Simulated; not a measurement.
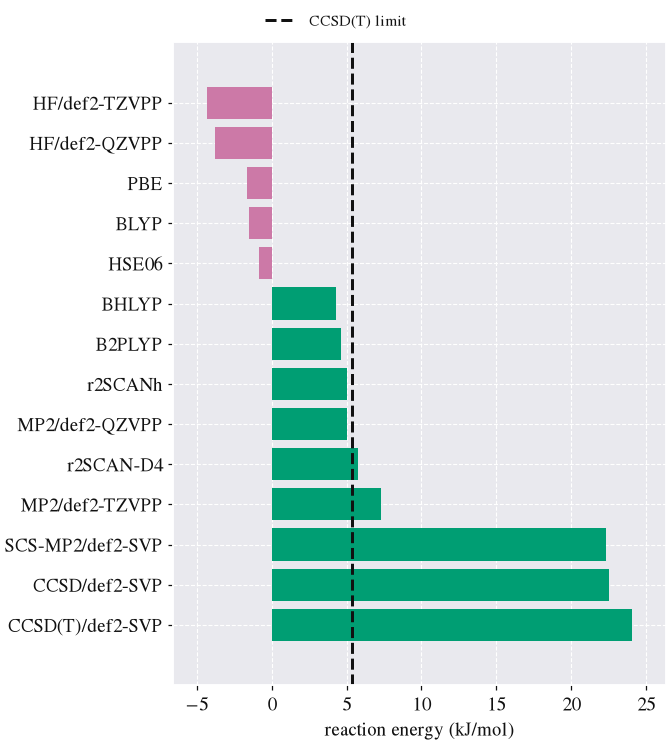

Electronic reaction energy of BSi₂NH₇F (B[SiH2]N[SiH2]F) + SiH₄S ([SiH3]S) → Si₂H₅SF (F[SiH2]S[SiH3]) + BSiNH₆ (B[SiH2]N) (SMILES in brackets) at several levels (functionals in def2-TZVPP unless a basis is named), isolated molecules at PBE0-D4 triple-zeta geometries, minima by their frequencies, no zero-point or thermal terms. The line is frozen-core CCSD(T) at the basis limit (MP2 extrapolated from triple and quadruple zeta, plus CCSD(T) less MP2 in a smaller set). B2PLYP holds a correlation term that converges slowly with the basis, so part of the distance to the limit is basis error. No dispersion term is added to PBE, BLYP, HSE06, BHLYP, B2PLYP and r2SCANh. The distance of MP2/def2-QZVPP, MP2/def2-TZVPP, SCS-MP2/def2-SVP, CCSD/def2-SVP and CCSD(T)/def2-SVP to the limit includes basis error. The limit lies 4.3 kJ/mol from CCSD(T)/def2-TZVPP, so the line itself is uncertain by a part of that.

**Which level comes closest to the line (CCSD(T) limit), and which misses most?**

Closest MP2/def2-QZVPP (5.0 kJ/mol) and r2SCANh (5.0 kJ/mol), against 5.3 kJ/mol; farthest CCSD(T)/def2-SVP (24.1 kJ/mol).

**Give the values.**

```
           level  kJ/mol  less CCSD(T) limit
   HF/def2-TZVPP    −4.3                −9.6
   HF/def2-QZVPP    −3.8                −9.1
             PBE    −1.7                −7.0
            BLYP    −1.5                −6.9
           HSE06    −0.8                −6.2
           BHLYP     4.3                −1.1
          B2PLYP     4.6                −0.7
         r2SCANh     5.0                −0.3
  MP2/def2-QZVPP     5.0                −0.3
       r2SCAN-D4     5.8                 0.5
  MP2/def2-TZVPP     7.3                 1.9
SCS-MP2/def2-SVP    22.4                17.0
   CCSD/def2-SVP    22.5                17.2
CCSD(T)/def2-SVP    24.1                18.7
   CCSD(T) limit     5.3                 0.0
```

Caveats: one conformer of each flexible molecule.
